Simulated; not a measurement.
```xyz
7
charge 0, multiplicity 1
C     0.1270    0.2214   -1.6438
O     0.0215    0.9369   -0.6873
H     0.1950    0.6328   -2.6675
H     0.1614   -0.8805   -1.5507
C    -0.1519   -0.2593    1.9647
N    -0.2117   -0.8391    2.9519
H    -0.0944    0.2719    1.0276
```

Geometry: a pair of rigid molecules at a changed separation.

What structure does this define?

It has 7 atoms: 2 carbon, 3 hydrogen, 1 nitrogen and 1 oxygen (C₂H₃NO). SMILES: `C#N.C=O`. Judged by distances it falls into 2 fragments: CH2O, CHN. It has no ring. Among its groups: aldehyde, nitrile. All atoms lie on one plane. Coordination: 1 C trigonal planar; 1 C linear.

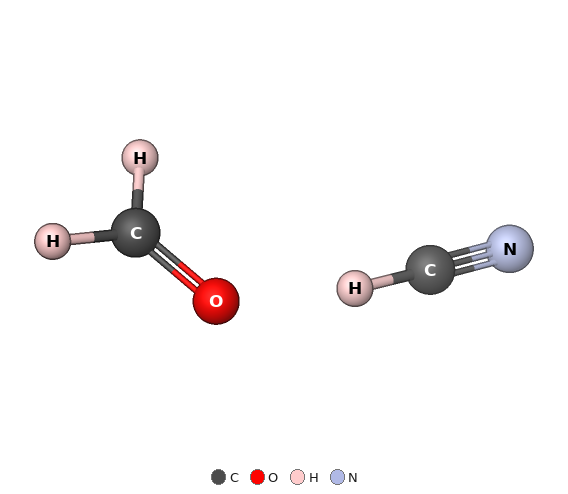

Simulated data, not a measurement (program: the program).

Cost: the r2SCAN-D4/def2-TZVPPD run behind this (7 atoms in its input) took 3.4 s of wall time on 2 threads (processor not recorded). The program was a development build.
